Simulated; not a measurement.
# Na4Ru: from a guess to a relaxed structure, part 3 of 3

Where does this trial cell of Na4Ru go when cell and atoms are let free?

DFT PBE, scalar-relativistic, plane waves, PAW. The steps go on from the part before.

### 6 Relaxation repeated from the relaxed cell

File input.yaml:

```yaml
crystal:
  lattice:
    - [5.4223045949, 0.0, 0.0]
    - [0.0, 5.4223045949, 0.0]
    - [0.0, 0.0, 5.4223045949]
  atoms:
    - { symbol: Na, position: [0.0, 0.5, 0.5] }
    - { symbol: Na, position: [0.5, 0.0, 0.5] }
    - { symbol: Na, position: [0.5, 0.5, 0.0] }
    - { symbol: Na, position: [0.5, 0.5, 0.5] }
    - { symbol: Ru, position: [0.0, 0.0, 0.0], spin: 2.63 }
basis:
  ecutwfc: 420
kpoints:
  mp_grid: { grid: [8, 8, 8] }
hamiltonian:
  xc: pbe
scf:
  occupations: { method: gaussian, width: 0.1 }
output:
  forces: true
  stress: true
  eigenvalues: true
  populations: true
  write_density: true
  write_potential: true
  elf: true
  volumetric_format: npy
magnetization:
  spin_polarized: true
relax:
  adjacent_minimum: "off"
  f_tol: 0.01
  max_steps: 80
  cell: { stress_tol: 0.05 }
```

Command:

```sh
$ dft run input.yaml --threads 1 --pin off --max-ram 2048MiB --backend cpu --events-out ev --progress --plain --runs-dir out
```

Output, shortened:

```text
Warning: RAYON_NUM_THREADS=1 ignored (pool sized by the plan → 1); use --threads N
[...]
Pseudopotentials: kind: paw
Pseudopotential: Na, paw, valence charge 9, recommended cutoff 420 eV (normal), Na.paw
Pseudopotential: Ru, paw, valence charge 16, recommended cutoff 420 eV (normal), Ru.paw
Functional definition: PBE
[...]
Crystal: 5 atoms, lattice volume = 159.423 Å³
[...]
    - [0.0, 0.0, 5.4223045949]
  atoms:
    - { symbol: Na, position: [0.0, 0.5, 0.5] }
    - { symbol: Na, position: [0.5, 0.0, 0.5] }
    - { symbol: Na, position: [0.5, 0.5, 0.0] }
    - { symbol: Na, position: [0.5, 0.5, 0.5] }
    - { symbol: Ru, position: [0.0, 0.0, 0.0] }
--- Löwdin populations: 5 sites ---
  site symbol       q [e]    m [muB]
     0     Na      8.8090    -0.0872
     1     Na      8.8090    -0.0872
     2     Na      8.8090    -0.0872
     3     Na      8.8556     0.0442
     4     Ru     16.4833     2.5195
  spilling = 0.004504 (of n_electrons = 52.000000)
```

Run time: 1.7 min. Hardware: 1 thread of Arm Neoverse N1, shared host; peak memory 0.62 GiB.

The steps of the relaxation:

| step | energy from step 1 (eV/cell) | largest force component (eV/Å) | pressure (GPa) | volume (Å³) |
| --- | --- | --- | --- | --- |
| 1 | 0.0000 | 0.0000 | 0.01 | 159.42 |
| 2 | 0.0000 | 0.0000 | 0.01 | 159.42 |

Step 1 is the start. Step 2 repeats the geometry before it on a plane-wave basis chosen anew for that cell, so its energy need not be comparable with the rows above.

|  | before | after | change |
| --- | --- | --- | --- |
| a (Å) | 5.422 | 5.422 | 0.0 % |
| b (Å) | 5.422 | 5.422 | 0.0 % |
| c (Å) | 5.422 | 5.422 | 0.0 % |
| volume (Å³/atom) | 31.88 | 31.88 | 0.0 % |
| shortest distance (Å) | 2.711 | 2.711 | 0.0 % |
| space group (0.01 Å) | Pm-3m | Pm-3m | same |

The run keeps the 48 symmetry operations of the start, so it could not have lowered the symmetry.

By site:

```
atom  moment in the atom's sphere (μB)  Löwdin electrons
 Na1                             -0.01              8.81
 Na2                             -0.01              8.81
 Na3                             -0.01              8.81
 Na4                              0.00              8.86
 Ru5                              2.39             16.48
```

The Löwdin counts miss 0.23 of the 52 electrons, which the atomic orbitals do not span, so they are no charges.

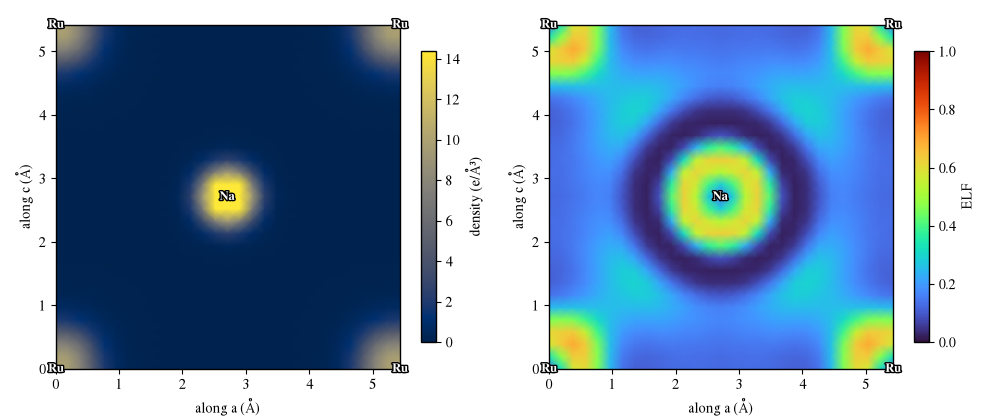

Density (left) and ELF (right) in a lattice plane of the grid's cell (edges 5.42 and 5.42 Å, at 0.000 of the third edge), which holds Na and Ru. Only atoms in the plane are labelled; the density scale stops at 14.37 e/Å³. Both are smooth fields of the valence electrons: close to the nuclei they are not physical.

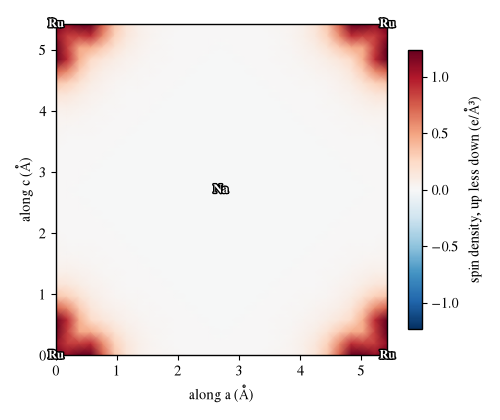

Spin density in a lattice plane of the grid's cell (edges 5.42 and 5.42 Å, at 0.000 of the third edge), which holds Na and Ru.

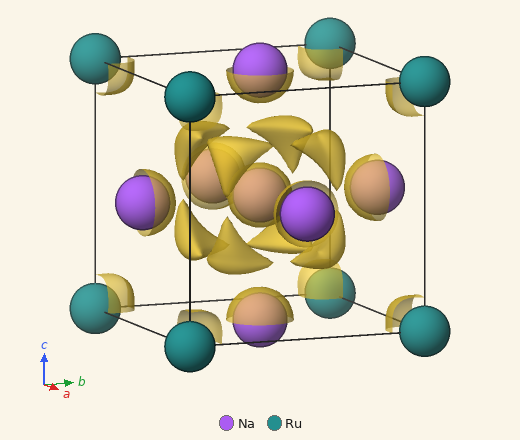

Surface of ELF = 0.49, drawn in one cell.

Outside the cores ELF peaks at 0.55 between the atoms, 1.9 Å from Na.

### 7 A further run, with the input changed

input.yaml, as its differences from that of step 6:

```diff
@@ -18,18 +18,10 @@
 scf:
-  occupations: { method: gaussian, width: 0.1 }
+  occupations: { method: fermi_dirac, width: 0.3 }
+  n_extra_bands: 0
+  max_iter: 50
 output:
   forces: true
+  eigenvalues: true
   stress: true
-  eigenvalues: true
-  populations: true
-  write_density: true
-  write_potential: true
-  elf: true
-  volumetric_format: npy
 magnetization:
   spin_polarized: true
-relax:
-  adjacent_minimum: "off"
-  f_tol: 0.01
-  max_steps: 80
-  cell: { stress_tol: 0.05 }
```

Command:

```sh
$ dft run input.yaml --threads 1 --pin off --max-ram 2048MiB --backend cpu --events-out ev --progress --plain --runs-dir out
```

Output:

```text
Error: inconsistent input (scf.n_extra_bands): n_bands = 26 cannot host the net starting moment |Σ_I m_I| = 2.6300 μB: with N_el = 52 the majority spin channel must hold (N_el + |M|)/2 = 27.3150 electrons at no more than one per band — at least 28 bands (26 bands cap the reachable moment at 2·n_bands − N_el = 0.0000 μB); raise scf.n_extra_bands until at least 28 bands are solved (omitted, it auto-derives to 37)
```

It took 0.09 s on 1 thread of Arm Neoverse N1, shared host; peak memory 0.087 GiB.

### 8 Why it ended so

Nothing was computed: the input was turned down at the start. It says: «inconsistent input (scf.n_extra_bands): n_bands = 26 cannot host the net starting moment |Σ_I m_I| = 2.6300 μB: with N_el = 52 the majority spin channel must hold (N_el + |M|)/2 = 27.3150 electrons at no more than one per band ...»

The suspect setting: scf.n_extra_bands is 0. The band count leaves no room above the highest filled state.

The cure: delete scf.n_extra_bands (the default then holds).

### 9 Summary of results

This closing draws on all 3 parts. Changes of volume or cell count from the first structure of part 1.

```
                              quantity                                                                      value
symmetry at the end (tolerance 0.05 Å)                                                space group Pm-3m (No. 221)
                     conventional cell  a = 5.422 Å, b = 5.422 Å, c = 5.422 Å, α = 90.00°, β = 90.00°, γ = 90.00°
                                volume                                                              31.88 Å³/atom
              energy over the elements                                                              +1.19 eV/atom
                       gap on the mesh                                                               none (metal)
                          total moment                                                               2.24 μB/cell
```

What this shows: The space group Pm-3m (No. 221) is kept, and the volume per atom grows by 38.2 % from the first guess. With a positive formation energy it can't be a ground state. No finished test with a distortion of lower symmetry is shown, so the end may be a saddle point. Other magnetic orders were not searched.
